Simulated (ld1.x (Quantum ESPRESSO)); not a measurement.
**A PAW potential for neodymium, from input to tests**

Task: generate the file, and judge it by its errors in other configurations, its logarithmic derivatives, its ghosts and its cutoff.

Program: ld1.x (Quantum ESPRESSO) 7.5. Reference atom: PBEsol, scalar-relativistic, spherical and spin-unpolarised. All values are calculated.

## 1. Starting point

Typed settings, in words:

```
element                 : neodymium (Nd, Z = 60)
type                    : PAW
frozen core             : [Kr]
valence charge          : 24
reference configuration : 4d10 4f3.5 5s2 5p6 5d0.5 6s2 6p0
partial waves           : 5s (bound): rcut 2.30, rcutus 3.10 bohr; 6s (bound): rcut 2.30, rcutus 3.10 bohr; 5p (bound): rcut 2.95, rcutus 3.15 bohr; 6p (bound, empty): rcut 2.95, rcutus 3.15 bohr; 4d (bound): rcut 1.05, rcutus 1.30 bohr; 5d (bound): rcut 1.05, rcutus 1.30 bohr; 4f (bound): rcut 1.70, rcutus 1.80 bohr; 4f channel at 0.6 Ry: rcut 1.70, rcutus 1.80 bohr
local potential         : all-electron potential smoothed inside 1.10 bohr (lloc = -1)
core correction         : Bessel-smoothed model core inside 1.30 bohr
augmentation charge     : BESSEL, radius 1.10 bohr
```

## 2. The generation run

Input file Nd.in:

```
 &input
   title='Nd', zed=60., rel=1, dft='PBESOL', iswitch=3,
   config='[Xe] 4f3.5 5d0.5 6s2 6p0',
   nld=4, rlderiv=3.40, eminld=-11.0, emaxld=5.0, deld=0.04
 /
 &inputp
   pseudotype=3, lpaw=.true., tm=.true., lloc=-1, rcloc=1.10,
   nlcc=.true., new_core_ps=.true., rcore=1.30,
   which_augfun='BESSEL', rmatch_augfun=1.10,
   file_pseudopw='Nd.UPF', file_wfcaegen='ae.wfc', file_wfcncgen='nc.wfc', file_beta='beta', file_chi='chi', file_wfcusgen='us.wfc'
 /
8
5S  1  0   2.00   0.00  2.30  3.10  0.0
6S  2  0   2.00   0.00  2.30  3.10  0.0
5P  2  1   6.00   0.00  2.95  3.15  0.0
6P  3  1   0.00   0.00  2.95  3.15  0.0
4D  3  2  10.00   0.00  1.05  1.30  0.0
5D  4  2   0.50   0.00  1.05  1.30  0.0
4F  4  3   3.50   0.00  1.70  1.80  0.0
4F  4  3   0.00   0.60  1.70  1.80  0.0
 &test
   configts(1)='4d10 4f3.5 5s2 5p6 5d0.5 6s2 6p0'
 /
```

Launch:

```bash
$ ld1.x < Nd.in > Nd.out
```

Output in Nd.out (without the banner and most projector matrices):

```text
     Program LD1 v.7.5
     --------------------------- All-electron run ----------------------------

     Nd
     scalar relativistic calculation

     atomic number is 60.00
     dft =PBESOL   lsd =0 sic =0 latt =0  beta=0.20 tr2=1.0E-14
     Exchange-correlation= PBESOL
                           (   1   4  10   8   0   0   0)
     mesh =1257 r(mesh) = 100.04854 a.u. xmin = -7.00 dx = 0.01250
     1 Ry =  13.60569312 eV, c = 137.03599908

     n l     nl                  e(Ry)          e(Ha)          e(eV)
     1 0     1S 1( 2.00)     -3188.9127     -1594.4564    -43387.3679
     2 0     2S 1( 2.00)      -515.9979      -257.9989     -7020.5087
     2 1     2P 1( 6.00)      -461.3432      -230.6716     -6276.8944
     3 0     3S 1( 2.00)      -112.1360       -56.0680     -1525.6884
     3 1     3P 1( 6.00)       -94.9026       -47.4513     -1291.2150
     4 0     4S 1( 2.00)       -22.4717       -11.2359      -305.7436
     4 1     4P 1( 6.00)       -16.8218        -8.4109      -228.8722
     3 2     3D 1(10.00)       -70.9830       -35.4915      -965.7725
     5 0     5S 1( 2.00)        -3.0920        -1.5460       -42.0684
     5 1     5P 1( 6.00)        -1.7174        -0.8587       -23.3667
     4 2     4D 1(10.00)        -8.7911        -4.3955      -119.6089
     4 3     4F 1( 3.50)        -0.3084        -0.1542        -4.1962
     5 2     5D 1( 0.50)        -0.1786        -0.0893        -2.4299
     6 0     6S 1( 2.00)        -0.2736        -0.1368        -3.7222
     6 1     6P 1( 0.00)        -0.0943        -0.0471        -1.2825

     final scf error:  6.5E-15 reached in  31 iterations

     Etot =  -19240.910684 Ry,   -9620.455342 Ha, -261785.926167 eV

     Ekin =   20478.164502 Ry,   10239.082251 Ha,  278619.621930 eV
     Encl =  -46727.673270 Ry,  -23363.836635 Ha, -635762.382865 eV
     Eh   =    7445.475821 Ry,    3722.737911 Ha,  101300.859177 eV
     Exc  =    -436.877736 Ry,    -218.438868 Ha,   -5944.024409 eV

     normalization and overlap integrals

     s(1S/1S) =  1.000000  <r> =   0.0236  <r2> =    0.0008  r(max) =   0.0151
     s(2S/2S) =  1.000000  <r> =   0.1010  <r2> =    0.0120  r(max) =   0.0857
     s(2P/2P) =  1.000000  <r> =   0.0888  <r2> =    0.0096  r(max) =   0.0693
     s(3S/3S) =  1.000000  <r> =   0.2665  <r2> =    0.0811  r(max) =   0.2449
     s(3P/3P) =  1.000000  <r> =   0.2646  <r2> =    0.0811  r(max) =   0.2389
     s(4S/4S) =  1.000000  <r> =   0.6070  <r2> =    0.4158  r(max) =   0.5659
     s(4P/4P) =  1.000000  <r> =   0.6426  <r2> =    0.4696  r(max) =   0.5875
     s(3D/3D) =  1.000000  <r> =   0.2418  <r2> =    0.0688  r(max) =   0.1956
     s(5S/5S) =  1.000000  <r> =   1.4604  <r2> =    2.3986  r(max) =   1.3076
     s(5P/5P) =  1.000000  <r> =   1.7069  <r2> =    3.3104  r(max) =   1.4816
     s(4D/4D) =  1.000000  <r> =   0.7055  <r2> =    0.5776  r(max) =   0.6176
     s(4F/4F) =  1.000000  <r> =   1.0530  <r2> =    1.5122  r(max) =   0.6575
     s(5D/5D) =  1.000000  <r> =   3.0747  <r2> =   11.6265  r(max) =   2.1558
     s(6S/6S) =  1.000000  <r> =   4.2984  <r2> =   20.9347  r(max) =   3.6901
     s(6P/6P) =  1.000000  <r> =   5.8942  <r2> =   39.9224  r(max) =   4.8581

     ------------------------ End of All-electron run ------------------------

     --------------------- Generating PAW atomic setup --------------------

      Generating local potential from pseudized AE potential:
      Matching radius rcloc =   1.1000

      Local pseudo, rcloc= 1.111 Estimated cut-off energy=    19.97 Ry

      Computing core charge for nlcc:

       r > 1.31 : true rho core
      Core charge pseudized with two Bessel functions
      Integrated core pseudo-charge :   3.60
      Wfc-us  5S rcutus= 3.098  Estimated cut-off energy=     6.16 Ry
      Wfc-us  6S rcutus= 3.098  Estimated cut-off energy=    12.51 Ry
      Wfc-us  5P rcutus= 3.176  Estimated cut-off energy=     8.71 Ry
      Wfc-us  6P rcutus= 3.176  Estimated cut-off energy=    16.34 Ry
      Wfc-us  4D rcutus= 1.291  Estimated cut-off energy=    74.39 Ry
      Wfc-us  5D rcutus= 1.291  Estimated cut-off energy=    60.26 Ry
      Wfc-us  4F rcutus= 1.787  Estimated cut-off energy=    49.94 Ry
      Wfc-us  4F rcutus= 1.787  Estimated cut-off energy=    81.01 Ry

     Required augmentation: BESSEL   radius:    1.100000
     Suggested rho cutoff for augmentation: 125.15 Ry

     Estimated PAW energy = -900.983876 Ryd

     The PAW screened D coefficients
     3.43991     7.94177     0.00000     0.00000     0.00000     0.00000
     0.00000     0.00000
     7.94177    10.96080     0.00000     0.00000     0.00000     0.00000
     0.00000     0.00000
     0.00000     0.00000     0.03952     1.75407     0.00000     0.00000
     0.00000     0.00000
     0.00000     0.00000     1.75407     2.11482     0.00000     0.00000
     0.00000     0.00000
     0.00000     0.00000     0.00000     0.00000    -6.93492    -0.90139
     0.00000     0.00000
     0.00000     0.00000     0.00000     0.00000    -0.90139     0.09241
     0.00000     0.00000
     0.00000     0.00000     0.00000     0.00000     0.00000     0.00000
    -0.93885    -0.44946
     0.00000     0.00000     0.00000     0.00000     0.00000     0.00000
    -0.44946    -0.74963

     The PAW descreened D coefficients (US)
    20.26074   -10.64766     0.00000     0.00000     0.00000     0.00000
     0.00000     0.00000
   -10.64766   -14.12308     0.00000     0.00000     0.00000     0.00000
     0.00000     0.00000
     0.00000     0.00000    21.80865    -9.45287     0.00000     0.00000
     0.00000     0.00000
     0.00000     0.00000    -9.45287   -13.32697     0.00000     0.00000
     0.00000     0.00000
     0.00000     0.00000     0.00000     0.00000    14.73359     3.82235
     0.00000     0.00000
     0.00000     0.00000     0.00000     0.00000     3.82235     0.92468
     0.00000     0.00000
     0.00000     0.00000     0.00000     0.00000     0.00000     0.00000
    24.14750    10.88196
     0.00000     0.00000     0.00000     0.00000     0.00000     0.00000
    10.88196     3.19477

     ------------------- End of pseudopotential generation -------------------

     [... the all-electron block is printed once more ...]


     Computing logarithmic derivative in   3.40221
     Computing logarithmic derivative in   3.40221
     Computing the partial wave expansion
     R is outside the sphere for l=    0 j= 0.00
     R is outside the sphere for l=    0 j= 0.00
     R is outside the sphere for l=    1 j= 0.00
     R is outside the sphere for l=    1 j= 0.00
     R is outside the sphere for l=    2 j= 0.00
     R is outside the sphere for l=    2 j= 0.00
     R is outside the sphere for l=    3 j= 0.00
     R is outside the sphere for l=    3 j= 0.00

     ---------------------- Testing the pseudopotential ----------------------

     Nd
     scalar relativistic calculation

     atomic number is 60.00   valence charge is 24.00
     dft = SLA  PW   PSX  PSC   lsd =0 sic =0 latt =0  beta=0.20 tr2=1.0E-14
     mesh =1257 r(mesh) = 100.04854 xmin = -7.00 dx = 0.01250

     n l     nl             e AE (Ry)        e PS (Ry)    De AE-PS (Ry)
     3 2     4D   1(10.00)       -8.79109       -8.79103       -0.00006
     4 3     4F   1( 3.50)       -0.30842       -0.30837       -0.00005
     1 0     5S   1( 2.00)       -3.09197       -3.09195       -0.00002
     2 1     5P   1( 6.00)       -1.71742       -1.71740       -0.00002
     4 2     5D   1( 0.50)       -0.17860       -0.17856       -0.00004
     2 0     6S   1( 2.00)       -0.27358       -0.27358        0.00001
     3 1     6P   1( 0.00)       -0.09426       -0.09426       -0.00000

     eps = 2.6E-15  iter = 17

     Etot =  -19240.910684 Ry,   -9620.455342 Ha, -261785.926167 eV
     Etotps =  -900.983774 Ry,    -450.491887 Ha,  -12258.508736 eV

     Ekin =     785.322408 Ry,     392.661204 Ha,   10684.855683 eV
     Encl =   -1675.233143 Ry,    -837.616572 Ha,  -22792.708057 eV
     Ehrt =     425.804839 Ry,     212.902420 Ha,    5793.369971 eV
     Ecxc =    -436.877877 Ry,    -218.438939 Ha,   -5944.026333 eV
     (Ecc =      -5.574756 Ry,      -2.787378 Ha,     -75.848415 eV)

     ---------------------- End of pseudopotential test ----------------------
```

Wall time 3.7 s (1 thread of Neoverse-V2, shared host). (Generation and the later configuration tests together.)

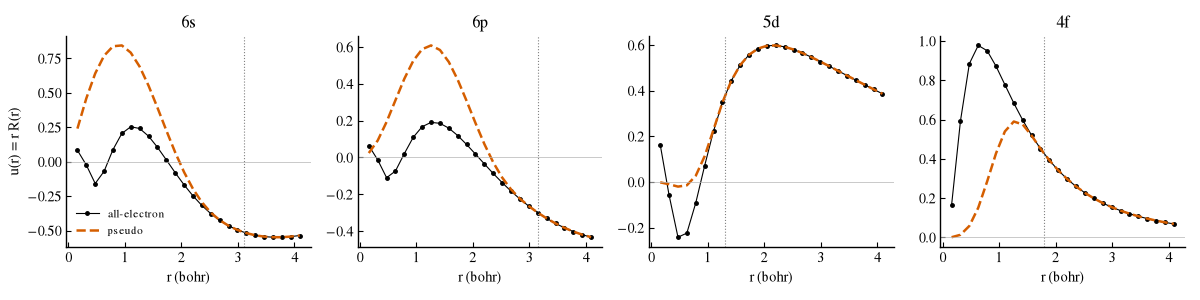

All-electron and pseudo partial waves (6s, 6p, 5d, 4f), with the matching radii dotted. The curves join 26 sampled radii, too few to resolve the innermost nodes.

[end of part 1 of 2]
